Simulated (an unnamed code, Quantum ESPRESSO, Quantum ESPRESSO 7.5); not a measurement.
# Cd(0001), 4 layers, one monolayer of Na on fcc sites against a metal electrode

Aim: potential against charge for Cd(0001), 4 layers, one monolayer of Na on fcc sites facing a metal electrode, and the capacitance that follows.

Program: Quantum ESPRESSO 7.5. Level of theory: plane-wave DFT, PBE, GBRV ultrasoft pseudopotentials (geometry by the unnamed code with PAW datasets; geometry under PBE). Results are calculated unless marked as measured.

### Step 1. Starting point

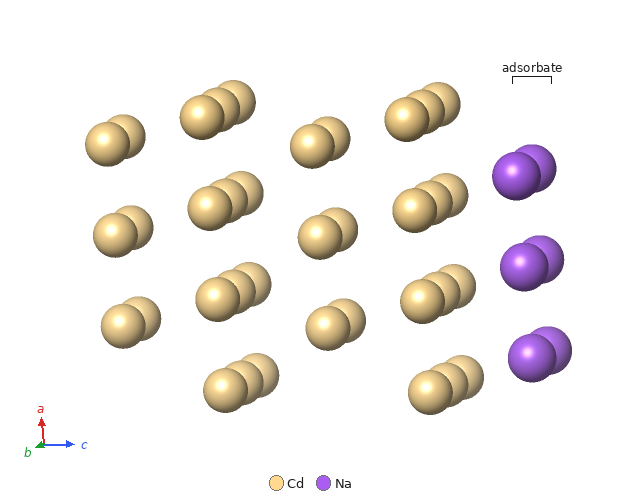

The cell as given, from the side, with the c axis across the page (cadmium orange, sodium purple). 3×2×1 cells are drawn. Some periodic images of atoms are drawn too.

The cell holds 5 atoms: 4 Cd and 1 Na. Its edges and angles: a = 2.980 Å, b = 2.980 Å, c = 26.430 Å, α = 90.0°, β = 90.0°, γ = 60.0°. It derives from Cd. Vacuum lies along c.

As a file:

```cif
data_structure
_symmetry_space_group_name_H-M 'P 1'
_symmetry_Int_Tables_number 1
_cell_length_a 2.9800
_cell_length_b 2.9800
_cell_length_c 26.4304
_cell_angle_alpha 90.000
_cell_angle_beta 90.000
_cell_angle_gamma 60.000
_cell_volume 203.27
loop_
_atom_site_label
_atom_site_type_symbol
_atom_site_fract_x
_atom_site_fract_y
_atom_site_fract_z
_atom_site_occupancy
Cd1 Cd 0.66667 0.66667 0.29511 1
Cd2 Cd 0.00000 0.00000 0.40144 1
Cd3 Cd 0.66667 0.66667 0.50776 1
Cd4 Cd 0.00000 0.00000 0.61408 1
Na5 Na 0.33333 0.33333 0.71165 1
```

### Step 2. Geometry from the unnamed code

A relaxation in the unnamed code fixes the structure of this slab for the runs on it.

input.yaml reads:

```yaml
crystal:
  lattice:
    - [2.98, 0.0, 0.0]
    - [1.49, 2.5807557033, 0.0]
    - [0.0, 0.0, 26.43042]
  atoms:
    - { symbol: Cd, position: [0.6666666667, 0.6666666667, 0.2951144931] }
    - { symbol: Cd, position: [0.0, 0.0, 0.4014366779] }
    - { symbol: Cd, position: [0.6666666667, 0.6666666667, 0.5077588627] }
    - { symbol: Cd, position: [0.0, 0.0, 0.6140810475] }
    - { symbol: Na, position: [0.3333333333, 0.3333333333, 0.7116479246] }
kpoints:
  mp_grid: { grid: [12, 12, 1] }
hamiltonian:
  xc: pbe
scf:
  occupations: { method: fermi_dirac, width: 0.1 }
  convergence: { dr2_threshold: 1.0e-08 }
efield:
  axis: 3
  dipole_correction: true
  ramp_position: 0.97
  ramp_width: 0.04
relax:
  f_tol: 0.01
  constraints: [{ sites: [0, 1] }]
output:
  write_potential: true
  write_density: true
  volumetric_format: npy
```

Started as:

```console
$ dft run input.yaml --threads 4 --pin off --max-ram 8192MiB --backend cpu --events-out ev --progress --plain --runs-dir out
```

Numbers of over 12 decimals in the logs are rounded to 6 here.

Output:

```text
Engine: dft, aarch64-unknown-linux-gnu
Pseudopotentials: kind: paw
Pseudopotential: Cd, paw, valence charge 20, recommended cutoff 420 eV (normal), Cd.paw
Pseudopotential: Na, paw, valence charge 9, recommended cutoff 420 eV (normal), Na.paw
Functional definition: PBE
  parameter kappa = 0.804
  parameter beta = 0.066725
  exchange = pbe_x(kappa = kappa, mu = beta*pi^2/3)
  correlation = pbe_c(beta = beta)
Crystal: 5 atoms, lattice volume = 203.267 Å³
Basis set: ecut = 420 eV, 3869 PW (Γ), exchange–correlation on 40×40×360 points (8 copies of the dense FFT grid, shifted against one another)
Bands: 54, of which v1, the nominal top of the filled ones, is band 45 counted from 1 (44 counted from 0)
Symmetry: 6 space group operations
Space group: P3m1 (ITA 156), of the structure as read, at distance tolerance 5.9e-5 Å
k-points: 19 of 144 (time reversal used)
Non-local potential: Cd, projectors of the file, l = 0: 3, l = 1: 2, l = 2: 2, l = 3: 1
Non-local potential: Na, projectors of the file, l = 0: 3, l = 1: 2, l = 2: 1
PAW form: soft (Blöchl's): semilocal exchange-correlation on the pseudo side does not see the compensation charge
PAW one-centre angular grid: Cd, 590 points (default); XC on 64 Gauss nodes
PAW one-centre angular grid: Na, 110 points (default); XC on 64 Gauss nodes
Initial density: superposition of atomic densities (neutral atoms: chi_scale 0, normalization atom), corrected by the library's trained network
Initial wavefunctions: pseudopotential atomic-orbital guess
Functional: x = pbe(κ = 0.804, μ = 0.219515), c = pbe(β = 0.066725)
SCF iter   1: F=—  HF=-34503.708267 eV  |F-HF|=—  |Δ(HF+E_count)|=         —  Δρ=2.81e-3  dr2=8.51e-1  ethr=1.77e-3  p=0.043 e·Å  D=3.79e-2 V/Å  ΔV_dip=-1.00 eV  dr2_dipole=4.82e-1  V_vac-E_F(+/−)=3.00/4.01 eV  ⟨swp⟩=8.8  Hψ=4240  notcnv=0  defer=12
efield: sawtooth ramp at fractional position 0.9700 (set: `efield.ramp_position`, or a place that a band, a saddle search or an elastic batch's reference lends), width 0.0400; the density the first Hamiltonian is built on has a dipole p = 0.043 e·Å; the dipole correction subtracts the counter field D = 3.79e-2 V/Å, which shifts the + side's vacuum level by -1.00 eV against the − side's; the planar-averaged density in the ramp window peaks in size at 2.3e-4 e/Å³
preconditioner: auto → LDOS  [metal: Δε(μ)=0.183 eV  Ē_g=13.655 eV  σ=0.100 eV  W_gap=0.39  n_scr=20 (ndim 8)  ℏωp=19.3 eV  f_vac=0.464  D(μ)=1.69/eV (n_scr^D=10)  β→1.0]
SCF iter   2: F=—  HF=-34503.663814 eV  |F-HF|=—  |Δ(HF+E_count)|=   4.45e-2  Δρ=1.52e-3  dr2=5.87e-3  ethr=9.56e-4  p=0.018 e·Å  D=1.63e-2 V/Å  ΔV_dip=-0.43 eV  dr2_dipole=6.77e-5  V_vac-E_F(+/−)=3.38/3.82 eV  ⟨swp⟩=2.2  Hψ=1300  notcnv=0  defer=30
SCF iter   3: F=—  HF=-34503.663862 eV  |F-HF|=—  |Δ(HF+E_count)|=   4.80e-5  Δρ=1.18e-3  dr2=5.93e-3  ethr=6.60e-6  p=0.019 e·Å  D=1.73e-2 V/Å  ΔV_dip=-0.46 eV  dr2_dipole=5.12e-4  V_vac-E_F(+/−)=3.35/3.81 eV  ⟨swp⟩=2.6  Hψ=2080  notcnv=0  defer=30
SCF iter   4: F=—  HF=-34503.663003 eV  |F-HF|=—  |Δ(HF+E_count)|=   8.59e-4  Δρ=4.19e-4  dr2=4.87e-4  ethr=6.60e-6  p=0.019 e·Å  D=1.70e-2 V/Å  ΔV_dip=-0.45 eV  dr2_dipole=1.65e-4  V_vac-E_F(+/−)=3.36/3.81 eV  ⟨swp⟩=2.0  Hψ=1627  notcnv=0  defer=30
SCF iter   5: F=—  HF=-34503.662907 eV  |F-HF|=—  |Δ(HF+E_count)|=   9.57e-5  Δρ=8.37e-5  dr2=1.57e-5  ethr=5.47e-7  p=0.019 e·Å  D=1.66e-2 V/Å  ΔV_dip=-0.44 eV  dr2_dipole=2.01e-7  V_vac-E_F(+/−)=3.37/3.81 eV  ⟨swp⟩=2.0  Hψ=1630  notcnv=0  defer=30
SCF iter   6: F=—  HF=-34503.662936 eV  |F-HF|=—  |Δ(HF+E_count)|=   2.87e-5  Δρ=1.94e-5  dr2=1.14e-6  ethr=1.76e-8  p=0.019 e·Å  D=1.65e-2 V/Å  ΔV_dip=-0.44 eV  dr2_dipole=3.15e-7  V_vac-E_F(+/−)=3.37/3.81 eV  ⟨swp⟩=2.4  Hψ=1720  notcnv=0  defer=30
SCF iter   7: F=—  HF=-34503.662984 eV  |F-HF|=—  |Δ(HF+E_count)|=   4.86e-5  Δρ=5.46e-6  dr2=9.76e-8  ethr=1.28e-9  p=0.019 e·Å  D=1.65e-2 V/Å  ΔV_dip=-0.44 eV  dr2_dipole=7.92e-9  V_vac-E_F(+/−)=3.37/3.81 eV  ⟨swp⟩=2.0  Hψ=1476  notcnv=0  defer=27
SCF iter   8: F=—  HF=-34503.662985 eV  |F-HF|=—  |Δ(HF+E_count)|=   6.96e-8  Δρ=2.19e-6  dr2=1.67e-8  ethr=1.12e-11  p=0.019 e·Å  D=1.65e-2 V/Å  ΔV_dip=-0.44 eV  dr2_dipole=2.29e-9  V_vac-E_F(+/−)=3.37/3.81 eV  ⟨swp⟩=9.2  Hψ=6310  notcnv=0
SCF iter   9: F=-34503.662985 eV  HF=-34503.662985 eV  |F-HF|=9.90e-10  |Δ(HF+E_count)|=   4.19e-9  Δρ=5.51e-7  dr2=8.22e-10  ethr=1.12e-11  p=0.019 e·Å  D=1.65e-2 V/Å  ΔV_dip=-0.44 eV  dr2_dipole=4.27e-11  V_vac-E_F(+/−)=3.37/3.81 eV  ⟨swp⟩=8.2  Hψ=5655  notcnv=0
SCF 1 converged in 9 iterations: F = -34503.662985 eV  dr2 = 8.22e-10
  greatest PAW one-centre occupation: 1.000 electrons in one spin orbital (limit 2), on the Cd atom at site 3 (counted from 0), in its partial waves of l = 0
relax step   1: F+E_penalty+E_count = -34503.66298453 eV  Δ(F+E_penalty+E_count) = +0.000e0 eV  max|allowed force component| = 4.502e-1 eV/Å  Δτ_max = 0.0000 Å  (9 SCF iters, accepted)
Initial density: handed on by an earlier stage of this run
Initial wavefunctions: those handed on with the density
iter 1 solved again at ethr=4.83e-5 eV; its pass at ethr=3.10e-3 eV (dr2=4.30e-2 eV) is discarded
SCF iter   1: F=—  HF=-34503.727996 eV  |F-HF|=—  |Δ(HF+E_count)|=         —  Δρ=1.44e-3  dr2=3.02e-2  ethr=4.83e-5  p=0.019 e·Å  D=1.65e-2 V/Å  ΔV_dip=-0.44 eV  dr2_dipole=5.75e-4  V_vac-E_F(+/−)=3.32/3.76 eV  ⟨swp⟩=1.5  Hψ=3513  notcnv=0  defer=24
efield: sawtooth ramp at fractional position 0.9700 (set: `efield.ramp_position`, or a place that a band, a saddle search or an elastic batch's reference lends), width 0.0400; the density the first Hamiltonian is built on has a dipole p = 0.019 e·Å; the dipole correction subtracts the counter field D = 1.65e-2 V/Å, which shifts the + side's vacuum level by -0.44 eV against the − side's; the planar-averaged density in the ramp window peaks in size at 5.8e-6 e/Å³
preconditioner: auto → LDOS  [metal: Δε(μ)=0.079 eV  Ē_g=13.758 eV  σ=0.100 eV  W_gap=0.19  n_scr=20 (ndim 8)  ℏωp=19.3 eV  f_vac=0.455  D(μ)=1.53/eV (n_scr^D=8)  β→1.0]
SCF iter   2: F=—  HF=-34503.724871 eV  |F-HF|=—  |Δ(HF+E_count)|=   3.12e-3  Δρ=1.29e-3  dr2=7.11e-3  ethr=3.40e-5  p=0.017 e·Å  D=1.52e-2 V/Å  ΔV_dip=-0.40 eV  dr2_dipole=2.20e-4  V_vac-E_F(+/−)=3.38/3.78 eV  ⟨swp⟩=2.0  Hψ=1531  notcnv=0  defer=24
SCF iter   3: F=—  HF=-34503.724238 eV  |F-HF|=—  |Δ(HF+E_count)|=   6.33e-4  Δρ=6.58e-4  dr2=1.62e-3  ethr=7.99e-6  p=0.018 e·Å  D=1.64e-2 V/Å  ΔV_dip=-0.43 eV  dr2_dipole=8.99e-5  V_vac-E_F(+/−)=3.35/3.78 eV  ⟨swp⟩=2.0  Hψ=1830  notcnv=0  defer=24
[...]
SCF iter   8: F=-34503.741426 eV  HF=-34503.741426 eV  |F-HF|=8.08e-10  |Δ(HF+E_count)|=   2.07e-8  Δρ=9.91e-7  dr2=3.16e-9  ethr=1.12e-11  p=0.021 e·Å  D=1.85e-2 V/Å  ΔV_dip=-0.49 eV  dr2_dipole=3.56e-10  V_vac-E_F(+/−)=3.29/3.78 eV  ⟨swp⟩=6.8  Hψ=6234  notcnv=0
WARN: efield: at this solve's end the planar-averaged density reaches 1.46e-5 e/Å³ inside the ramp window [0.9322, 0.0478] (bound 1e-5 e/Å³), and -6.68e-6 e/Å³ on another of its planes; by the running means of the window's planes the mean density over a ramp is at most 1.28e-5 e/Å³, which is held to the bound (the quickstart, § The vacuum guard, A window that rings); the window's nearer edge stands 5.44 Å from this s [...]
SCF 3 converged in 8 iterations: F = -34503.741426 eV  dr2 = 3.16e-9
relax step   3: F+E_penalty+E_count = -34503.74142635 eV  Δ(F+E_penalty+E_count) = -1.749e-2 eV  max|allowed force component| = 5.613e-2 eV/Å  Δτ_max = 0.1908 Å  (8 SCF iters, accepted)
[...]
relax step   4: F+E_penalty+E_count = -34503.74761355 eV  Δ(F+E_penalty+E_count) = -6.187e-3 eV  max|allowed force component| = 1.299e-2 eV/Å  Δτ_max = 0.1487 Å  (8 SCF iters, accepted)
[...]
relax step   5: F+E_penalty+E_count = -34503.74889658 eV  Δ(F+E_penalty+E_count) = -1.283e-3 eV  max|allowed force component| = 4.878e-3 eV/Å  Δτ_max = 0.0890 Å  (7 SCF iters, accepted)
SCF iter   1: F=—  HF=-34503.748871 eV  |F-HF|=—  |Δ(HF+E_count)|=         —  Δρ=2.36e-4  dr2=3.56e-4  ethr=2.80e-6  p=0.022 e·Å  D=1.97e-2 V/Å  ΔV_dip=-0.52 eV  dr2_dipole=6.58e-5  V_vac-E_F(+/−)=3.28/3.80 eV  ⟨swp⟩=3.6  Hψ=2184  notcnv=0  defer=35
efield: sawtooth ramp at fractional position 0.9700 (set: `efield.ramp_position`, or a place that a band, a saddle search or an elastic batch's reference lends), width 0.0400; the density the first Hamiltonian is built on has a dipole p = 0.022 e·Å; the dipole correction subtracts the counter field D = 1.97e-2 V/Å, which shifts the + side's vacuum level by -0.52 eV against the − side's; the planar-averaged density in the ramp window peaks in size at 1.8e-5 e/Å³
preconditioner: auto → LDOS  [metal: Δε(μ)=0.127 eV  Ē_g=13.667 eV  σ=0.100 eV  W_gap=0.29  n_scr=20 (ndim 8)  ℏωp=19.3 eV  f_vac=0.438  D(μ)=1.40/eV (n_scr^D=8)  β→1.0]
SCF iter   2: F=—  HF=-34503.748876 eV  |F-HF|=—  |Δ(HF+E_count)|=   4.48e-6  Δρ=1.55e-4  dr2=1.73e-4  ethr=4.01e-7  p=0.022 e·Å  D=1.98e-2 V/Å  ΔV_dip=-0.52 eV  dr2_dipole=6.27e-5  V_vac-E_F(+/−)=3.28/3.80 eV  ⟨swp⟩=2.0  Hψ=1635  notcnv=0  defer=35
SCF iter   3: F=—  HF=-34503.748874 eV  |F-HF|=—  |Δ(HF+E_count)|=   1.76e-6  Δρ=3.13e-5  dr2=6.08e-6  ethr=1.94e-7  p=0.022 e·Å  D=1.97e-2 V/Å  ΔV_dip=-0.52 eV  dr2_dipole=4.45e-6  V_vac-E_F(+/−)=3.28/3.80 eV  ⟨swp⟩=2.0  Hψ=1423  notcnv=0  defer=35
SCF iter   4: F=—  HF=-34503.748935 eV  |F-HF|=—  |Δ(HF+E_count)|=   6.06e-5  Δρ=1.86e-5  dr2=2.02e-6  ethr=6.83e-9  p=0.022 e·Å  D=1.97e-2 V/Å  ΔV_dip=-0.52 eV  dr2_dipole=8.16e-7  V_vac-E_F(+/−)=3.28/3.80 eV  ⟨swp⟩=2.0  Hψ=1532  notcnv=0  defer=35
SCF iter   5: F=—  HF=-34503.748935 eV  |F-HF|=—  |Δ(HF+E_count)|=   1.61e-8  Δρ=7.11e-6  dr2=1.14e-7  ethr=2.27e-9  p=0.022 e·Å  D=1.97e-2 V/Å  ΔV_dip=-0.52 eV  dr2_dipole=1.00e-9  V_vac-E_F(+/−)=3.28/3.80 eV  ⟨swp⟩=2.0  Hψ=1456  notcnv=0  defer=35
SCF iter   6: F=-34503.748935 eV  HF=-34503.748935 eV  |F-HF|=5.67e-9  |Δ(HF+E_count)|=   3.04e-8  Δρ=1.06e-6  dr2=6.04e-9  ethr=1.12e-11  p=0.022 e·Å  D=1.97e-2 V/Å  ΔV_dip=-0.52 eV  dr2_dipole=2.52e-9  V_vac-E_F(+/−)=3.28/3.80 eV  ⟨swp⟩=7.0  Hψ=6651  notcnv=0
WARN: efield: at this solve's end the planar-averaged density reaches 1.69e-5 e/Å³ inside the ramp window [0.9322, 0.0478] (bound 1e-5 e/Å³); the window's nearer edge stands 5.19 Å from this solve's nearest atom along the axis. Its work functions, free energy, forces, stress, dipole, levels and responses can be off, and this figure does not tell by how much. A short vacuum, a low `basis.ecutwfc` or `basis.ecutrho_ratio` and negative occupations (`scf.occupations.method`) can put density there. See the manual's quickstart, § The vacuum guard
SCF 6 converged in 6 iterations: F = -34503.748935 eV  dr2 = 6.04e-9
relax step   6: F+E_penalty+E_count = -34503.74893456 eV  Δ(F+E_penalty+E_count) = -3.797e-5 eV  max|allowed force component| = 3.255e-3 eV/Å  Δτ_max = 0.0139 Å  (6 SCF iters, accepted)
NSCF: frozen V_eff on 19 k-points
the band table was solved once a step of the walk had ended and its energy, with any forces and stress, was formed, with the checks that follow a solve (5032 applications of the Hamiltonian). They found nothing against the state; the energy, forces and stress were not computed again (output.eigenvalues in the input reference)
WARN: The output density's exchange-correlation potential varies sharply where the density is thin. Do not read a vacuum level from v_tot or v_xc, or from such a field of the output density. On a cell that repeats whose density bears no net charge and no dipole along the vacuum's axis use v_es (v_loc + v_h of the components); under efield.dipole_correction with no amplitude use v_es + v_field, which holds any externa [...]
SCF converged after 6 iterations
Free energy (F): -34503.748935 eV
Harris-Foulkes:  -34503.748935 eV  (|F-HF|=5.67e-9)
Internal energy: -34503.701025 eV  (E = F + TS)
E sigma→0 (E₀):  -34503.724980 eV
Entropy (-TS):   -0.047909 eV (-9.582 meV/atom)
Fermi energy:    5.166511 eV
Dipole field:    D = 0.019761 V/Å  (p = 0.022198 e·Å, saw-weighted, corrected)
Work function:   Φ+ = 3.2753 eV   Φ− = 3.7979 eV
Levels:          The Fermi level and band energies are counted from a zero that moves with the ramp; work functions are not
Vacuum region:   at the solve's end the planar-averaged density reaches 1.69e-5 e/Å³ inside the ramp window [0.9322, 0.0478] (bound 1e-5 e/Å³)
--- Per-component energies (eV) ---
  E_band       = -2553.004677
  E_kinetic    = 2140.018651
  E_local      = -117858.861721  (includes V_loc(G=0)·N_el)
  E_nonlocal   = 243.272755
  E_hartree    = 58026.468037
  E_xc         = -747.333327
  E_vxc        = -938.564906  (∫ρ·V_xc dr)
  E_paw        = -16590.758229  (= ΣΔE_a)
  E_vpaw       = -2191.991731  (= ΣTr[D̂ρ^β])
  E_aug_tail   = 0.000026  (compensation charges beyond the density's cutoff)
  E_efield     = 0.000219  (sawtooth field / dipole correction)
  E_vefield    = 0.181735  (∫n·V_field dr)
  E_ewald      = 40283.492564
  E_smearing   = -0.047909  (= −TS)
  E_closure    = -0.000000  (closes the sum)
  Σ components = -34503.748935   (vs F -34503.748935, Δ=0.00e0)
--- Forces (eV/Å), atoms counted from 1 ---
  atom   1  Cd    -0.00000000     0.00000000    -0.12926612
  atom   2  Cd     0.00000000    -0.00000000     0.13004911
  atom   3  Cd    -0.00000000     0.00000000    -0.00325458
  atom   4  Cd     0.00000000    -0.00000000     0.00246749
  atom   5  Na     0.00000000    -0.00000000    -0.00000000
  max |Σ_I F_I| component: 4.11e-6 eV/Å
--- Band table (eV; the first three rows and the last of 19) ---
  k-point 0: bands = [... 41 lower, -2.5781, -1.2433, 0.3568, 2.1630, 3.4106, 5.1087, 6.9585, 8.0283, ... 5 higher]
  k-point 1: bands = [... 41 lower, -2.3963, -1.0743, 0.5097, 2.3536, 3.6061, 5.2812, 7.1166, 8.1867, ... 5 higher]
  k-point 2: bands = [... 41 lower, -1.8843, -0.5804, 0.9634, 2.8987, 4.1835, 5.7903, 7.5871, 8.6582, ... 5 higher]
  k-point 18: bands = [... 41 lower, 5.5146, 5.9201, 6.0656, 6.0811, 6.5264, 6.9343, 7.2465, 7.5825, ... 5 higher]
--- Relaxed structure (6 steps of the walk, 6 accepted, 0 SCFs on fresh bases) ---
  F+E_penalty+E_count = -34503.74893456 eV   max|allowed force component| = 3.255e-3 eV/Å
  atoms:
    - { symbol: Cd, position: [0.666667, 0.666667, 0.2951144931] }
    - { symbol: Cd, position: [-1.850371707762447e-17, -1.850371707762447e-17, 0.401437] }
    - { symbol: Cd, position: [0.666667, 0.666667, 0.513028] }
    - { symbol: Cd, position: [-1.5747289620941166e-17, -1.8503717077624465e-17, 0.622479] }
    - { symbol: Na, position: [0.333333, 0.333333, 0.735748] }
```

Wall time 40 s (4 threads of Arm Neoverse N1, shared host); peak memory 0.59 GiB.

Step by step:

```tsv
step	energy less that of the first step (eV)	largest force component (eV/Å)
1	0.0000	0.4502
2	-0.0609	0.1400
3	-0.0784	0.0561
4	-0.0846	0.0130
5	-0.0859	0.0049
6	-0.0860	0.0033
```

Forces are held to the 6 operations that the run works with; a distortion that breaks them can't arise in this run.

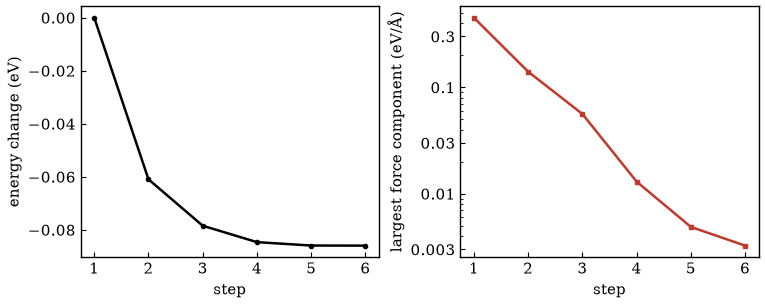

Energy and largest force along the relaxation.

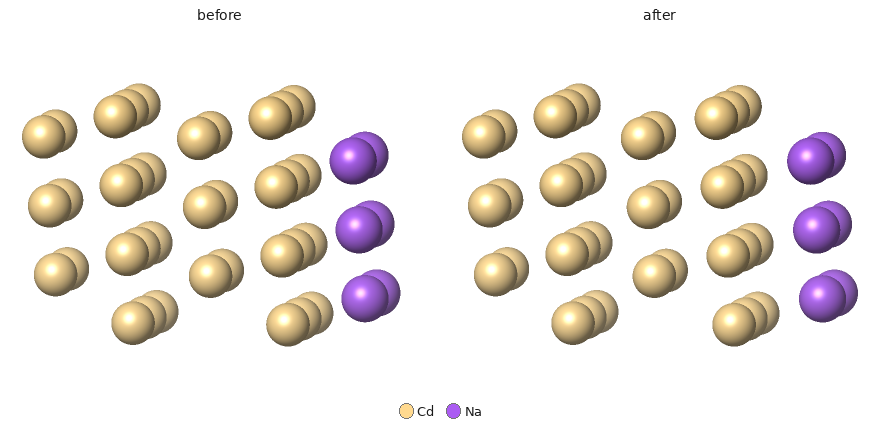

The structure before and after the relaxation, drawn at the same scale.

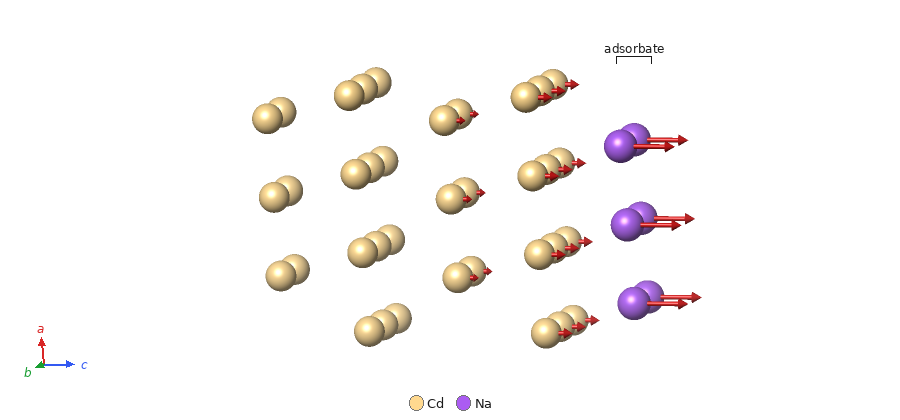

Displacements in the relaxation, exaggerated; the longest in the cell stands for 0.64 Å. 3×2×1 cells are drawn. Some periodic images of atoms are drawn too.

The atoms that moved most (Å):

```tsv
atom	dx	dy	dz	length
Na5	0.000	0.000	0.637	0.637
Cd4	0.000	0.000	0.222	0.222
Cd3	0.000	0.000	0.139	0.139
```

The relaxed structure:

```xyz
5
Lattice="2.9800 0.0000 0.0000 1.4900 2.5808 0.0000 0.0000 0.0000 26.4304" Properties=species:S:1:pos:R:3
Cd    2.9800    1.7205    7.8000
Cd    0.0000    0.0000   10.6101
Cd    2.9800    1.7205   13.5595
Cd    0.0000    0.0000   16.4524
Na    1.4900    0.8603   19.4461
```

The relaxation lowers the energy by 17 meV an atom. Held were the atoms numbered 1 and 2; the forces quoted are those on the free ones.

This step gave:

| Property | Result |
| --- | --- |
| free energy | -34503.7489 eV |
| energy at zero smearing | -34503.7250 eV |
| smearing term TS | 0.04791 eV |
| Fermi energy | 5.167 eV |
| symmetry operations | 6 |
| work function of the upper face | 3.275 eV |
| work function of the lower face | 3.798 eV |
| dipole along the normal | 0.02220 e·Å |

(Part 1 of 6 ends here.)

[Logs are printed without paths, hosts, clocks, repeated set-up lines and the standing remarks that a program may print on its own settings, such as how far it seeks lower states.]

[Hosts, paths, dates, database ids (printed as entryN), source tags and the programs' standing remarks are cut or masked in the printed files.]

[Maps of the electrostatic potential energy from the unnamed code leave out the sawtooth potential of an applied field or a dipole correction, so their vacuum need not be flat; planar profiles and work functions include it.]
